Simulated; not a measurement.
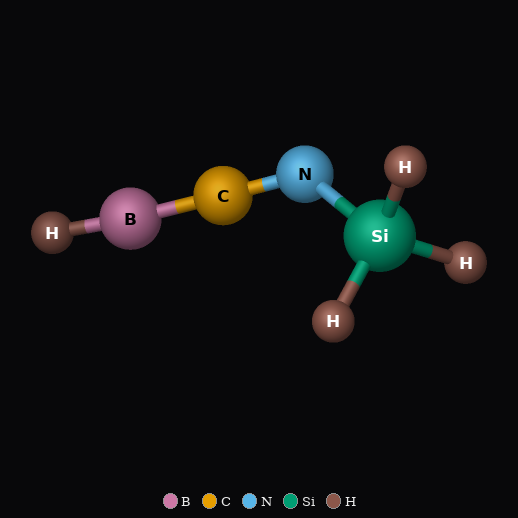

Every bond is drawn as one stick, whatever its order.

Computed geometry: PBE0-D4/def2-TZVP optimisation. No frequency run is at hand to confirm it as a minimum.

**Which formula does it have?**

CH₄BNSi, 8 atoms: 1 carbon, 4 hydrogen, 1 boron, 1 nitrogen and 1 silicon.

**What is the point group of this geometry?**

Cs.

**How many atoms are distinct by symmetry?**

7: 1 B, 1 C, 1 N, 1 Si, 1 H, 1 H, 2 H.

**How many bonds of each kind are drawn?**

3 Si–H, 1 C–B, 1 C–N, 1 B–H, 1 N–Si. Sticks follow a distance rule.

The PBE0-D4/def2-TZVP run behind this (8 atoms in its input) took 32 s on 2 threads of Arm Neoverse V1. The host was shared, so the time is rough. The program was a development build.
